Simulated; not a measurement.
# triplet InF at 3 levels

Aim: a comparison of 3 runs (UHF/STO-3G, UCAM-B3LYP/STO-3G, USVWN5/STO-3G) of triplet InF. 

Program for the calculation: unnamed code.

39 further runs of the same task are left out: 3 that didn't finish, 36 set aside as unsound or not needed.

### Step 1. The molecule

InF has 2 atoms, charge 0, and is taken as a triplet. SMILES of the parent species: `[F][In]`. The coordinates come from a PBE0-D4/def2-TZVP relaxation. That shape belongs to the parent species and isn't relaxed for this state.

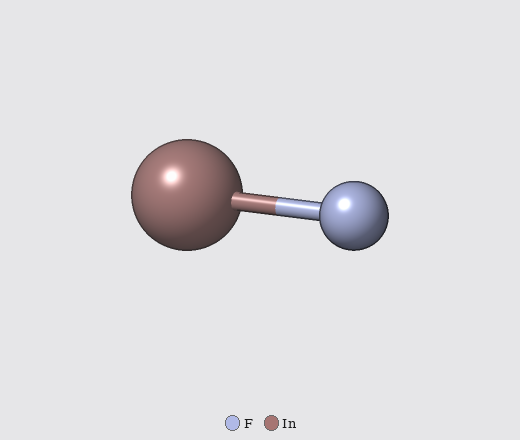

Viewed from a chosen angle; fluorine light blue, indium brown.

### Step 2. The energy at UHF/STO-3G (run 1)

Input file in.yaml:

```yaml
crystal:
  periodic: [false, false, false]
  atoms:
    - {symbol: F, position_ang: [0.000000, 0.000000, 0.015910]}
    - {symbol: In, position_ang: [-0.000000, -0.000000, 2.009580]}
basis:
  gaussian: {orbitals: STO-3G}
magnetization: {spin_polarized: true, initial_magnetization: 2}
hamiltonian: {xc: hf}
accuracy: high
```

Command:

```bash
$ dft run in.yaml --threads 1 --pin off --max-ram 3480MiB --events-out events.jsonl --progress --plain --runs-dir runs
```

Output:

```text
Warning: RAYON_NUM_THREADS=1 ignored (pool sized by the plan → 1); use --threads N
Functional definition: HF
  name "HF"
  exchange = exact_x
  correlation = 0
564 factors; integrals over basis functions are off by at most 4.7e-9 eV
mean field evaluation 1: about -157301.9758 eV, gradient 9.2e0 eV
mean field evaluation 2: about -157302.0450 eV, gradient 9.1e0 eV
mean field evaluation 4: about -157303.3984 eV, gradient 1.4e0 eV
mean field evaluation 8: about -157303.4573 eV, gradient 6.0e-2 eV
mean field evaluation 16: about -157303.4550 eV, gradient 2.5e-8 eV
mean field evaluation 32: about -157300.9993 eV, gradient 6.3e0 eV
mean field -157303.45502203 eV, -5780.7953479482 hartree, gradient 2.5e-8 eV, S^2 2.016494; 4 other end points of the search recorded, 0 dependent functions left out
reference -157303.45502203 eV, -5780.7953479482 hartree; 30, 28 occupied and 2, 4 virtual orbitals, 564 factors
Total energy: -157303.45502203 eV, -5780.7953479482 hartree
```

It took 0.96 s on 1 thread of Arm Neoverse V2, shared host; peak memory 0.099 GiB.

### Step 3. A single-point energy at UCAM-B3LYP/STO-3G (run 2)

Input file run.yaml:

```yaml
crystal:
  periodic: [false, false, false]
  atoms:
    - {symbol: F, position_ang: [0.000000, 0.000000, 0.015910]}
    - {symbol: In, position_ang: [-0.000000, -0.000000, 2.009580]}
basis:
  gaussian:
    orbitals: STO-3G
magnetization:
  spin_polarized: true
  initial_magnetization: 2
hamiltonian:
  xc: {name: CAM-B3LYP}
accuracy: high
```

Command:

```bash
$ dft run run.yaml --threads 1 --pin off --max-ram 3480MiB --events-out events.jsonl --progress --plain --runs-dir runs
```

Output:

```text
Warning: RAYON_NUM_THREADS=1 ignored (pool sized by the plan → 1); use --threads N
Functional definition: CAM-B3LYP
  name "CAM-B3LYP"
  parameter alpha = 0.19
  parameter beta = 0.46
  parameter omega = 0.33/bohr
  parameter ac = 0.81
  exchange = (1 - alpha - beta)*b88_x + beta*b88_x_sr(omega) + alpha*exact_x + beta*exact_x_lr(omega)
  correlation = (1 - ac)*vwn5_c + ac*lyp_c
564 factors; integrals over basis functions are off by at most 4.7e-9 eV
117 factors; integrals over basis functions are off by at most 8.0e-10 eV
mean field evaluation 1: about -157368.8638 eV, gradient 8.7e0 eV
mean field evaluation 2: about -157367.7034 eV, gradient 1.7e1 eV
mean field evaluation 4: about -157369.8388 eV, gradient 6.0e-1 eV
mean field evaluation 8: about -157369.8440 eV, gradient 1.7e-2 eV
mean field evaluation 16: about -157369.8440 eV, gradient 8.2e-6 eV
mean field -157369.84401635 eV, -5783.2350984896 hartree, gradient 9.6e-9 eV, S^2 2.004865; 1 other end points of the search recorded, 0 dependent functions left out
reference -157369.84402727 eV, -5783.2350988906 hartree; 30, 28 occupied and 2, 4 virtual orbitals, 564 factors
Total energy: -157369.84402727 eV, -5783.2350988906 hartree
```

Run time: 2.7 s. Hardware: 1 thread of Arm Neoverse V2, shared host; peak memory 0.15 GiB.

### Step 4. The energy at USVWN5/STO-3G (run 3)

Input file job.yaml:

```yaml
crystal:
  periodic: [false, false, false]
  atoms:
    - {symbol: F, position_ang: [0.000000, 0.000000, 0.015910]}
    - {symbol: In, position_ang: [-0.000000, -0.000000, 2.009580]}
basis:
  gaussian:
    orbitals: STO-3G
total_charge: 0
magnetization:
  spin_polarized: true
  initial_magnetization: 2
hamiltonian:
  xc: {name: SVWN5}
accuracy: high
```

Command:

```bash
$ dft run job.yaml --threads 1 --pin off --max-ram 3480MiB --events-out events.jsonl --progress --plain --runs-dir runs
```

Output:

```text
Warning: RAYON_NUM_THREADS=1 ignored (pool sized by the plan → 1); use --threads N
Functional definition: SVWN5
  name "SVWN5"
  exchange = slater_x
  correlation = vwn5_c
564 factors; integrals over basis functions are off by at most 4.7e-9 eV
mean field evaluation 1: about -157190.5405 eV, gradient 1.7e1 eV
mean field evaluation 2: about -157117.1464 eV, gradient 1.0e2 eV
mean field evaluation 4: about -157195.5084 eV, gradient 5.4e0 eV
mean field evaluation 8: about -157195.8116 eV, gradient 2.9e-1 eV
mean field evaluation 16: about -157195.7885 eV, gradient 1.6e-8 eV
mean field evaluation 32: about -157195.7885 eV, gradient 3.2e-8 eV
mean field evaluation 64: about -157193.8196 eV, gradient 2.9e-4 eV
mean field evaluation 96: about -157194.0728 eV, gradient 1.2e0 eV
mean field -157195.78847163 eV, -5776.8386752001 hartree, gradient 3.4e-8 eV, S^2 2.002156; 8 other end points of the search recorded, 0 dependent functions left out
reference -157195.78847310 eV, -5776.8386752542 hartree; 30, 28 occupied and 2, 4 virtual orbitals, 564 factors
Total energy: -157195.78847310 eV, -5776.8386752542 hartree
```

Wall time 4.2 s (1 thread of Arm Neoverse V2, shared host); peak memory 0.1 GiB.

### Step 5. Overview of the runs

```tsv
run	level	energy (Eh)	⟨S²⟩	wall time
1	UHF/STO-3G	-5780.795348	2.016	0.96 s
2	UCAM-B3LYP/STO-3G	-5783.235099	2.005	2.7 s
3	USVWN5/STO-3G	-5776.838675	2.002	4.2 s
```

### Step 6. Results

| quantity | value |
| --- | --- |
| run 3: total energy | -5776.83868 Eh |
| run 3: ⟨S²⟩ | 2.002 |

**Reading.** Totals of different functionals can't be ranked against each other. In runs 1, 2, 3 the basis is minimal, so the values are rough. In runs 1, 2, 3 relativity is left out where basis or elements ask for it. All runs together took 7.9 s, the longest 4.2 s.
